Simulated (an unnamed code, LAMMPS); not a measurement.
# Glassy 64SiO2-28Al2O3-4SrO-4Li2O (mol %) (88 atoms): cost and accuracy of settings, part 3 of 4

Aim: see how far forces, energy, pressure and gap of glassy 64SiO2-28Al2O3-4SrO-4Li2O (mol %) (88 atoms) move when the settings change, and what each change costs. A setting counts as converged where the r.m.s. difference of forces stays under 1 % of the r.m.s. force.

unnamed code; Kohn-Sham DFT, PBE, PAW (set soft_2), plane waves.

The cell: 16 Si, 14 Al, 1 Sr, 2 Li and 55 O. The quench rate of 200 K/ps is orders of magnitude faster than experiment. The network of bonds at the start is that of the classical potential that made the cell. Only the Γ point is sampled in the main run, in a cell whose shortest periodic width is 10 Å.

So far. Step 8 (Own harder PAW set (930 eV)): Forces differ from the reference by 8.3 meV/Å r.m.s., 0.70 % of their size; the pressure by -0.026 GPa and the gap by +0.017 eV. It took 50 s and 13 cycles; the reference's time can't be set against it, since the two runs asked for unlike analyses. Step 9 (Functional BLYP): Forces differ from the reference by 38 meV/Å r.m.s., 3.2 % of their size; the pressure by +1.8 GPa and the gap by +0.098 eV.

## Step 10: Support functions medium

The cell is solved in localised support functions. Besides, the program derives a nominal cutoff of 464 eV for this run, against the reference's 420.

This step: Kohn-Sham DFT, PBE, PAW (set soft_2), localised support functions (medium) (unnamed code).

input.yaml reads:

```yaml
crystal:
  lattice:
    - [10.15633, 0.0, 0.0]
    - [0.0, 10.15633, 0.0]
    - [0.0, 0.0, 10.15633]
  atoms:
    [... the 88 atom lines of step 3 ...]
kpoints:
  mp_grid: { grid: [1, 1, 1] }
hamiltonian:
  xc: pbe
scf:
  occupations: { method: fixed }
  eigensolver: { kind: { support_functions: { accuracy: medium } } }
  max_iter: 150
output:
  forces: true
  stress: true
  populations: true
  dos:
    method: { smearing: { sigma: 0.1 } }
    de: 0.1
    projected: { site_lists: { Al: [Al], Li: [Li], O: [O], Si: [Si], Sr: [Sr] } }
  eigenvalues: true
```

Started as:

```sh
dft run input.yaml --threads 4 --pin off --max-ram 8192MiB --backend cpu --events-out ev --progress --plain --runs-dir out
```

Numbers of over 12 decimals in the logs are rounded to 6 here.

Output:

```text
Warning: scf.eigensolver.kind.support_functions: disabling space-group detection — the functions' gradient is summed over unrotated k-points, so no spatial operation reduces the k-mesh or symmetrises the density; time reversal is kept, so that k and −k are solved as one point where they differ and the mesh holds both, and exact exchange and, on two spinor components, a DFT+U term hold to it where the run has them: [...]
Warning: basis.ecutwfc = 464 eV, auto-derived: no grid that the accuracy of the support functions lays serves the files at the lower one that their records recommend; a deck with other species or settings can derive another value
settings of this run that can trade accuracy for cost: scf.eigensolver.kind.support_functions [...]
[...]
Crystal: 88 atoms, lattice volume = 1047.636 Å³
Basis set: ecut = 464 eV, 23847 PW (Γ), exchange–correlation on 150×150×150 points (8 copies of the dense FFT grid, shifted against one another)
Bands: 272, of which v1, the nominal top of the filled ones, is band 226 counted from 1 (225 counted from 0)
Symmetry: 1 space group operations
k-points: 1
[...]
SCF iter   1: F=—  HF=-52953.213126 eV  |F-HF|=—  |Δ(HF+E_count)|=         —  Δρ=1.27e-1  dr2=1.70e2  ethr=1.00e-1
[...]
SCF iter  12: F=—  HF=-52958.447300 eV  |F-HF|=—  |Δ(HF+E_count)|=   2.63e-3  Δρ=1.94e-5  dr2=4.85e-6  ethr=3.68e-9  κ⁻¹=2.6e-5(r=7)
SCF iter  13: F=-52958.449402 eV  HF=-52958.449402 eV  |F-HF|=2.25e-7  |Δ(HF+E_count)|=   2.10e-3  Δρ=8.76e-6  dr2=1.38e-6  ethr=1.07e-9
SCF 1 converged in 13 iterations: F = -52958.477693 eV  dr2 = 1.38e-6
[...]
output.dos: on the support functions the solved levels are converged up to 7.663 eV from the Fermi level, so that the curves end at 7.048 eV, below the run's highest bands: a larger scf.n_extra_bands or scf.max_iter (beside forces or a stress its default or more) can extend them
SCF converged after 13 iterations
Stability not checked: this state was not tested for a lower state beside it, because the mixer in use, unlike msr1, does not test its closes by its own steps (another_mixer; see scf.mixing.algorithm and scf.lower_state_search)
Free energy (F): -52958.477693 eV
[...]
Internal energy: -52958.477693 eV  (E = F + TS)
E sigma→0 (E₀):  -52958.477693 eV
Fermi energy:    4.611091 eV
[...]
Σ components = -52958.477693   (vs F -52958.477693, Δ=0.00e0)
--- Forces (eV/Å), atoms counted from 1 ---
  atom   1  Si    -1.86613184     1.48941037     1.48170897
  atom   2  Si    -0.67194400    -0.76220963    -0.58044648
  atom   3  Si     0.03556412    -0.73240671     0.72744565
  atom   4  Si     0.46425308     0.15106994    -1.81177520
[...]
atom  88  O     -0.49777360    -1.48553886    -0.64713879
  max |Σ_I F_I| component: 1.92e-3 eV/Å
--- Stress (GPa, compression-positive) ---
       12.005720      -1.910672       1.603918
       -1.910672       8.910661      -2.008674
        1.603914      -2.008685      10.075999
  P = ⅓ Tr σ = 10.3308 GPa (103.308 kbar)
--- Band table (eV) ---
[...]
--- Löwdin populations: 88 sites ---
  site symbol       q [e]
     0     Si      2.1861
     1     Si      2.2661
     2     Si      2.2371
[...]
87      O      6.7761
  spilling = 0.011423 (of n_electrons = 452.000000)
[...]
```

Elapsed: 2.1 min, on 4 threads of Arm Neoverse V2, shared host; peak memory 2.7 GiB.

The program notes that the band table was not solved further than the SCF left it and it switched symmetry off.

Keys that differ from the reference: support_functions.accuracy = "medium" and scf.max_iter = 150.

Forces differ from the reference by 0.82 meV/Å r.m.s., 0.069 % of their size, well within a tolerance of 1 %; the energy by -4.9 meV/atom. It took 2.1 min and 13 cycles; the reference's time can't be set against it, since the two runs asked for unlike analyses.

## Step 11: Functional r2SCAN (500 eV)

The meta-GGA r2SCAN uses the kinetic energy density as well as the density and its gradient. Besides, the cutoff goes from 420 to 500 eV.

This step: Kohn-Sham DFT, r2SCAN, PAW (set soft_2), plane waves (unnamed code).

input.yaml, the sections that differ from step 10:

```yaml
hamiltonian:
  xc: r2scan
scf:
  occupations: { method: fixed }
output:
  forces: true
  stress: true
  populations: true
  dos:
    method: { smearing: { sigma: 0.08 } }
    de: 0.1
    projected: { site_lists: { Al: [Al], Li: [Li], O: [O], Si: [Si], Sr: [Sr] } }
  eigenvalues: true
# crystal, kpoints: as in step 10
```

Output:

```text
[...]
Crystal: 88 atoms, lattice volume = 1047.636 Å³
Basis set: ecut = 500 eV, 26745 PW (Γ), exchange–correlation on 300×300×300 points (64 copies of the dense FFT grid, shifted against one another)
Bands: 314, of which v1, the nominal top of the filled ones, is band 226 counted from 1 (225 counted from 0)
Symmetry: 1 space group operations
[...]
k-points: 1
[...]
SCF iter   1: F=—  HF=-53139.694911 eV  |F-HF|=—  |Δ(HF+E_count)|=         —  Δρ=7.87e-3  dr2=7.00e-1  dr2_τ=7.01e0  ethr=1.77e-3  ⟨swp⟩=5.0  Hψ=1216  notcnv=0  defer=84
[...]
SCF iter   8: F=—  HF=-53142.302983 eV  |F-HF|=—  |Δ(HF+E_count)|=   6.50e-7  Δρ=5.83e-6  dr2=3.91e-7  dr2_τ=2.62e-8  ethr=4.70e-10  ⟨swp⟩=2.0  Hψ=454  notcnv=0  defer=84
SCF iter   9: F=-53142.302983 eV  HF=-53142.302983 eV  |F-HF|=1.09e-8  |Δ(HF+E_count)|=   4.24e-8  Δρ=1.53e-6  dr2=2.61e-8  dr2_τ=2.76e-9  ethr=2.21e-11  ⟨swp⟩=18.0  Hψ=2222  notcnv=0
SCF 1 converged in 9 iterations: F = -53142.302983 eV  dr2 = 2.61e-8
[...]
SCF converged after 9 iterations
Free energy (F): -53142.302983 eV
[...]
Internal energy: -53142.302983 eV  (E = F + TS)
E sigma→0 (E₀):  -53142.302983 eV
Fermi energy:    4.213920 eV
[...]
Σ components = -53142.302983   (vs F -53142.302983, Δ=0.00e0)
--- Forces (eV/Å), atoms counted from 1 ---
  atom   1  Si    -1.92171969     1.63849421     1.54736806
  atom   2  Si    -0.64284907    -0.82116592    -0.59377117
  atom   3  Si     0.06529465    -0.72332471     0.80016515
  atom   4  Si     0.36476607     0.23314534    -1.75983127
[...]
atom  88  O     -0.44116799    -1.36886811    -0.51078584
  max |Σ_I F_I| component: 1.47e-4 eV/Å
--- Stress (GPa, compression-positive) ---
        7.011648      -2.176082       1.610282
       -2.176095       3.713972      -2.138712
        1.610264      -2.138740       4.829497
  P = ⅓ Tr σ = 5.1850 GPa (51.850 kbar)
--- Band table (eV) ---
[...]
--- Löwdin populations: 88 sites ---
  site symbol       q [e]
     0     Si      2.1186
     1     Si      2.2001
     2     Si      2.1697
[...]
87      O      6.8099
  spilling = 0.011454 (of n_electrons = 452.000000)
```

Elapsed: 33 s, on 4 threads; peak memory 2.6 GiB.

Forces differ from the reference by 125 meV/Å r.m.s., 11 % of their size; the pressure by -5.1 GPa and the gap by +0.61 eV. It took 33 s and 9 cycles; the reference's time can't be set against it, since the two runs asked for unlike analyses.

## Step 12: What each setting buys

Each row is set against the plane-wave reference (Kohn-Sham DFT, PBE, PAW (set soft_2), plane waves; r.m.s. force component 1.18 eV/Å). Energies are set beside the reference only for runs with its functional, potentials and electron count. The program adds a Pulay correction for the finite basis to its stress, so pressure follows the cutoff otherwise than in a code without one. Times are for 4 threads of Arm Neoverse V2, shared host. The reference's time includes grids, which some other runs skip.

| run | Δ force, r.m.s. (meV/Å) | share of r.m.s. force (%) | Δ energy (meV/atom) | Δ pressure (GPa) | Δ gap (eV) | cycles | time | host memory (GiB) |
| --- | --- | --- | --- | --- | --- | --- | --- | --- |
| reference | - | - | - | - | - | 9 | 15 s | 1.3 |
| cutoff 300 eV | 38.5 | 3.25 | 295 | 0.146 | -0.0397 | 10 | 9.3 s | 0.89 |
| k-mesh 2×2×2 | 5.18 | 0.437 | -1.29 | 0.0214 | -0.0024 | 9 | 1.9 min | 6.2 |
| dispersion D4 ‡ | 10.5 | 0.887 | - | -2.54 | 0 | 9 | 14 s | 1.3 |
| cutoff 350 eV | 9.43 | 0.796 | 56.1 | -0.0829 | -0.0127 | 9 | 9.8 s | 1.0 |
| own harder PAW set (930 eV) | 8.32 | 0.702 | - | -0.0259 | 0.0169 | 13 | 50 s | 4.3 |
| functional BLYP | 38.3 | 3.23 | - | 1.82 | 0.0983 | 10 | 15 s | 1.3 |
| support functions medium | 0.816 | 0.0688 | -4.93 | 0.0113 | 6.0e-4 | 13 | 2.1 min | 2.7 |
| functional r2SCAN (500 eV) | 125 | 10.6 | - | -5.13 | 0.608 | 9 | 33 s | 2.6 |

‡ The program warns that the dispersion model switches parameters near this geometry, so part of these differences may be an artefact.

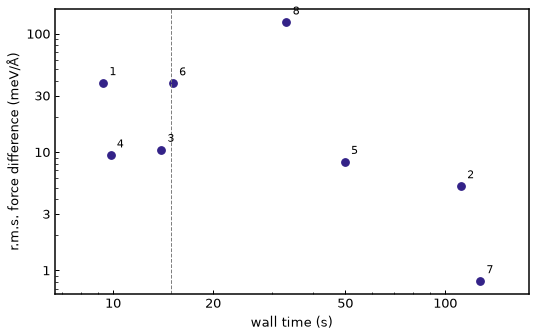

Force difference from the reference against wall time; the dashed line marks the reference's time. Points: 1 cutoff 300 eV; 2 k-mesh 2×2×2; 3 dispersion D4; 4 cutoff 350 eV; 5 own harder PAW set (930 eV); 6 functional BLYP; 7 support functions medium; 8 functional r2SCAN (500 eV).

## Step 13: What the reference run shows

With the settings judged, the reference run is read for its physics.

Neighbours are counted within 2.12 Å (O-Si), 2.19 Å (O-Al), 2.27 Å (O-Li), 3.05 Å (O-Sr).

Length of the force by element and coordination:

| element | coordination | atoms | mean length of the force (eV/Å) | spread | least | most |
| --- | --- | --- | --- | --- | --- | --- |
| Al | all | 14 | 1.91 | 1.15 | 0.886 | 4.97 |
| Li | all | 2 | 0.376 | 0.273 | 0.103 | 0.649 |
| Li | 2 | 1 | 0.649 | 0 | 0.649 | 0.649 |
| Li | 3 | 1 | 0.103 | 0 | 0.103 | 0.103 |
| O | all | 55 | 1.74 | 0.850 | 0.402 | 4.21 |
| O | 2 | 34 | 1.64 | 0.774 | 0.402 | 3.48 |
| O | 3 | 21 | 1.92 | 0.934 | 0.674 | 4.21 |
| Si | all | 16 | 2.21 | 0.977 | 1.03 | 4.68 |
| Sr | all | 1 | 0.487 | 0 | 0.487 | 0.487 |

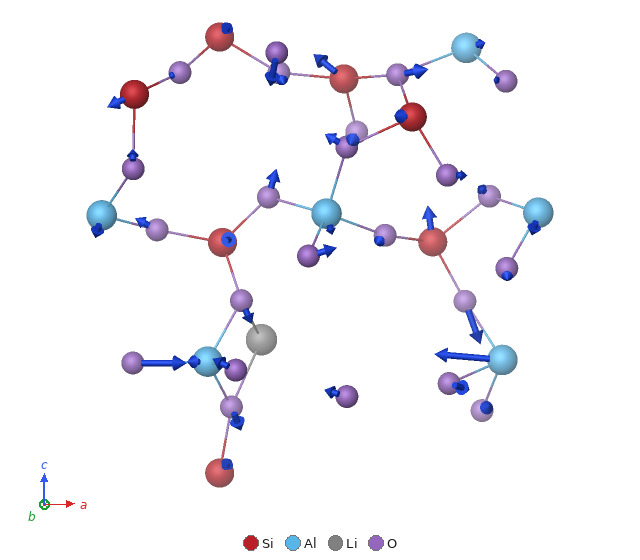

Forces as arrows; the longest in the cell is 4.97 eV/Å. Drawn is a slice 4 Å thick, seen along the normal of the ac plane. Bonds to atoms that aren't drawn are left out.

Intrinsic-atomic-orbital charges by element and coordination:

| element | coordination | atoms | mean charge (e) | spread | least | most |
| --- | --- | --- | --- | --- | --- | --- |
| Al | all | 14 | 1.35 | 0.0291 | 1.32 | 1.41 |
| Li | all | 2 | 0.848 | 0.003 | 0.845 | 0.851 |
| Li | 2 | 1 | 0.845 | 0 | 0.845 | 0.845 |
| Li | 3 | 1 | 0.851 | 0 | 0.851 | 0.851 |
| O | all | 55 | -0.917 | 0.0465 | -1.01 | -0.822 |
| O | 2 | 34 | -0.911 | 0.0385 | -0.998 | -0.839 |
| O | 3 | 21 | -0.928 | 0.0555 | -1.01 | -0.822 |
| Si | all | 16 | 1.75 | 0.0236 | 1.71 | 1.80 |
| Sr | all | 1 | 1.84 | 0 | 1.84 | 1.84 |

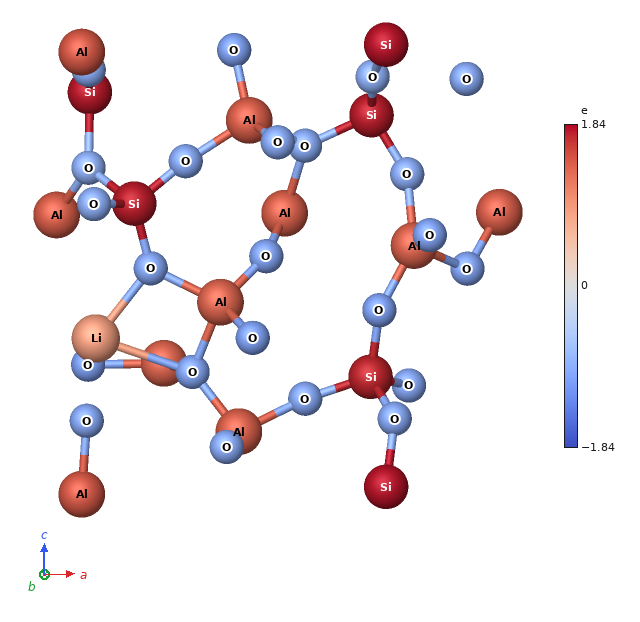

Atoms coloured by intrinsic-atomic-orbital charge. Drawn is a slice 4 Å thick, seen along the normal of the ac plane. Bonds to atoms that aren't drawn are left out.

States in the cell by windows of 1 eV, zero at the Fermi level; the larger projections on atomic orbitals stand beside the total:

| from (eV) | to (eV) | total | O p | Si p |
| --- | --- | --- | --- | --- |
| -10 | -9 | 7.2 | 4.9 | 0.4 |
| -9 | -8 | 10.4 | 7.4 | 0.7 |
| -8 | -7 | 19.4 | 14.5 | 2.0 |
| -7 | -6 | 26.8 | 20.7 | 2.6 |
| -6 | -5 | 35.0 | 28.0 | 3.0 |
| -5 | -4 | 43.8 | 36.9 | 2.3 |
| -4 | -3 | 51.7 | 46.0 | 1.5 |
| -3 | -2 | 57.4 | 53.6 | 0.9 |
| -2 | -1 | 47.9 | 45.5 | 0.5 |
| -1 | 0 | 26.3 | 25.1 | 0.2 |
| 0 | 1 | 1.1 | 1.0 | 0.0 |
| 1 | 3 | 0.0 | 0.0 | 0.0 |
| 3 | 4 | 2.0 | 0.0 | 0.1 |
| 4 | 5 | 1.4 | 0.2 | 0.3 |

With fixed occupations the program's Fermi level is the highest filled level; weight inside the gap is the broadening of levels at its edges.

Between -26 and -10 eV lie 119 more states.

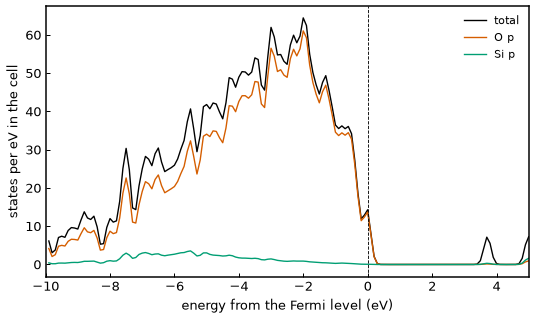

Total and projected density of states, with the broadening of the input.

The levels nearest the highest filled one (over half full), pooled over k-points and spins:

| level less the highest filled one (eV) | occupation |
| --- | --- |
| -0.493 | 2 |
| -0.479 | 2 |
| -0.361 | 2 |
| -0.298 | 2 |
| -0.0411 | 2 |
| 0 | 2 |
| 3.72 | 0 |
| 4.99 | 0 |
| 5.39 | 0 |
| 5.46 | 0 |
| 5.62 | 0 |
| 5.90 | 0 |

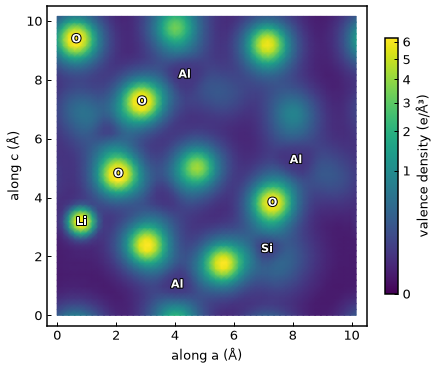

Valence density in the ac plane at fractional y = 0.494, with atoms of Si and Al and Li and O within 0.2 Å of it. It is the smooth field of the valence electrons, not physical close to the nuclei. The colour scale is stretched toward low values.

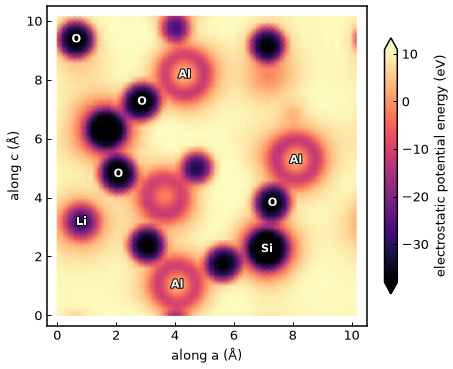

Electrostatic potential energy in the ac plane at fractional y = 0.494, with atoms of Si and Al and Li and O within 0.2 Å of it. With pseudopotentials it is smooth inside the atoms' cores, unlike the true potential.

Mean intrinsic-atomic-orbital charges: Al +1.35, Li +0.85, O -0.92, Si +1.75, Sr +1.84 e.

(Continued in part 4 of 4.)

[Logs are printed without paths, hosts, clocks, repeated set-up lines and the standing remarks that a program may print on its own settings, such as how far it seeks lower states.]

[Hosts, paths, dates, database ids (printed as entryN), source tags and the programs' standing remarks are cut or masked in the printed files.]
